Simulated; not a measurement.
## SbHF (SMILES [F][SbH]): methods side by side

SbHF: 3 atoms, total charge 0, spin state doublet. As SMILES, `[F][SbH]`. The coordinates come from a PBE0-D4/def2-TZVP relaxation.

```xyz
3

F    -0.8262    1.1003   -0.3412
Sb   -0.3238   -0.7513   -0.2559
H     1.1390   -0.4137    0.5838
```

Each level gives the energy change with the Sb2–H3 bond stretched from 1.720 to 2.580 Å (eV). The values are calculated.

```tsv
level	kind	program	value (eV)	less FCI/STO-3G	CPU time (all runs)
UBLYP/STO-3G	GGA	unnamed code	2.43	+0.08	4.8 s
UPBE/STO-3G	GGA	unnamed code	2.50	+0.15	4.7 s
UB3LYP/STO-3G	global hybrid	unnamed code	2.72	+0.37	5.7 s
UCAM-B3LYP/STO-3G	range-separated hybrid	unnamed code	2.90	+0.55	8 s
UB2PLYP/STO-3G	double hybrid	unnamed code	2.80	+0.45	8.7 s
RPA@PBE/STO-3G	RPA	unnamed code	2.55	+0.20	5.2 s
UBCCD(T)/STO-3G	coupled cluster or CI	unnamed code	2.36	+0.01	2.5 s
FCI/STO-3G	exact in the basis	unnamed code	2.35	0.00	3.1 s
```

FCI/STO-3G is exact within its basis and frozen core, so for wave-function methods in that basis the difference is their error; functionals converge differently with the basis, so for them it is only a difference. All-electron rows without a relativistic Hamiltonian named are non-relativistic. The first shape isn't each level's own minimum. The values span 2.35 to 2.90 eV. Spin contamination of the reference (⟨S²⟩ at least 0.1 too high) touches UB3LYP/STO-3G, UCAM-B3LYP/STO-3G, UB2PLYP/STO-3G, UBCCD(T)/STO-3G. All rows use very small basis sets, so none should be taken for the real molecule's value. In the correlated wave-function rows the outer d shell of Sb is correlated, in sets not made for it. In so small a basis fixed costs decide the times, and correlated methods can beat functionals. CPU times are rough (shared hosts).

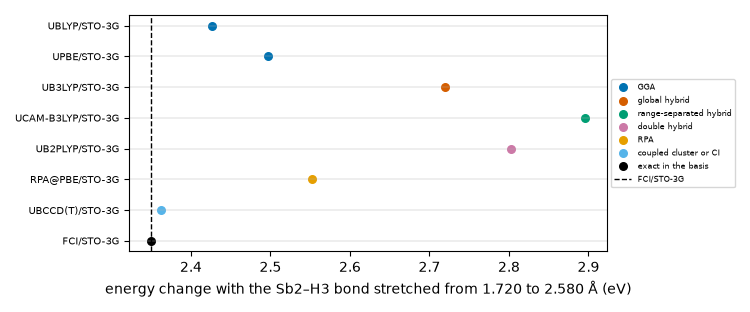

The values of the table, level by level.

Hardware used for the timed runs behind this: one thread of Arm Neoverse V2. The machines were shared with other jobs. The program was a development build.
